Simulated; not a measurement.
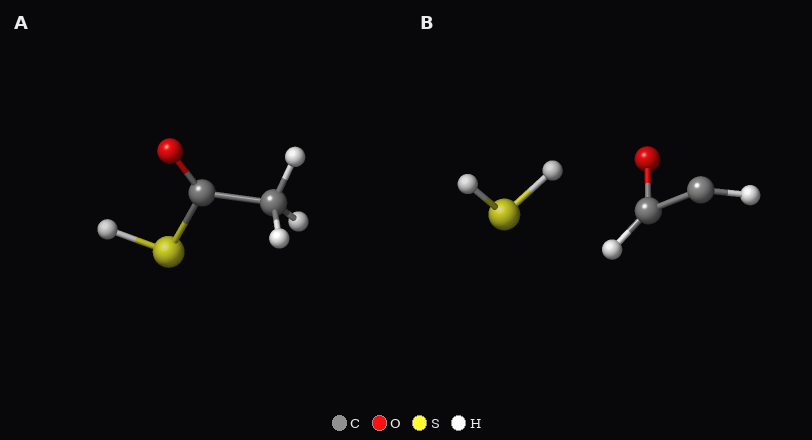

2 stationary structures of one formula. Geometries: PBE0-D4/def2-TZVP. Electronic energies: RHF-CCSD(T) (frozen core)/def2-TZVPP, without zero-point energy. No frequency run is at hand to confirm each as a minimum. Each is one conformer, not always the lowest.

Question: Which is lowest in energy, and by how much?

Answer: A is lowest (C1); B lies 4.526 eV above it (C1).

Give E(B) − E(A) in eV at these levels too: PBE0-D4/def2-TZVP; B3LYP-D4/def2-TZVPP; PBE0-D4/def2-TZVPP; RHF-CCSD(T) (frozen core)/def2-TZVPP; ωB97M-V/def2-TZVPP; r2SCAN-D4/def2-TZVPP; PBE-D4/def2-TZVPP.

```
                               level  E(B) − E(A) (eV)
                   PBE0-D4/def2-TZVP            +4.793
                 B3LYP-D4/def2-TZVPP            +4.542
                  PBE0-D4/def2-TZVPP            +4.784
RHF-CCSD(T) (frozen core)/def2-TZVPP            +4.526
                  ωB97M-V/def2-TZVPP            +4.642
                r2SCAN-D4/def2-TZVPP            +4.643
                   PBE-D4/def2-TZVPP            +4.510
```

Time and hardware: 14 timed runs behind this (inputs of 8 atoms) took 1.4 to 51 s of wall time each (median 3.1 s), on 2 threads of Arm Neoverse V2. The hosts were shared with other jobs. The program was a development build.
